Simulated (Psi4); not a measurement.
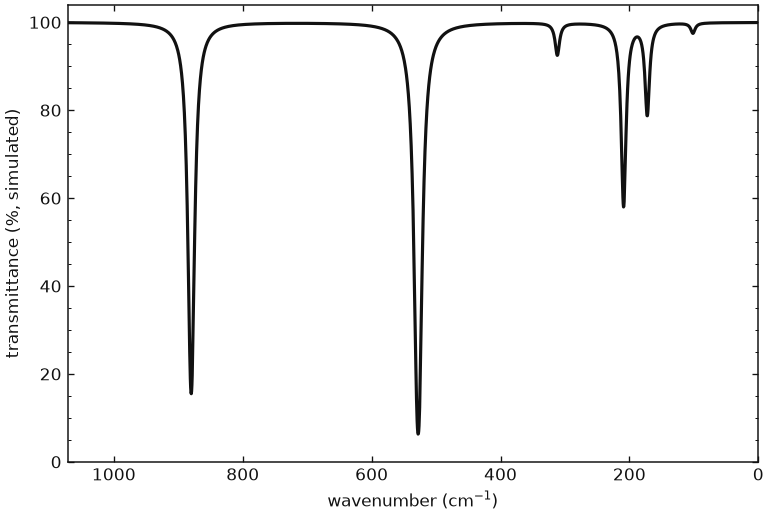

Unscaled harmonic wavenumbers and double-harmonic intensities, PBE0/def2-TZVP (dispersion D4) with Psi4, at a geometry relaxed at this level, isolated molecule. Modes within 2 cm⁻¹ of each other count as one line, with their intensities summed. Lorentzian lines of 8 cm⁻¹ full width. Close modes add up in the curve.

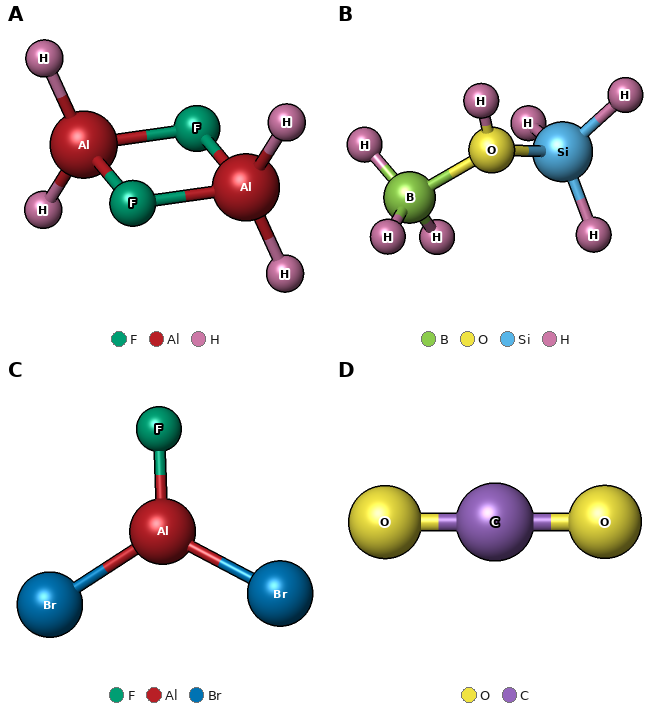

Which molecule gives this infrared spectrum? The candidates are drawn in the second picture.

Structure C, AlBr₂F, SMILES [F][Al]([Br])[Br], singlet. It has its most intense lines at 527.8, 879.9 and 209.0 cm⁻¹.

Time and hardware: 4 timed runs behind this (inputs of 3 to 10 atoms) needed 99 s to 27 min of wall time each, on 2 threads of Intel Xeon at 2.5 GHz (Skylake/Cascade Lake). The hosts were shared, so the times are rough.
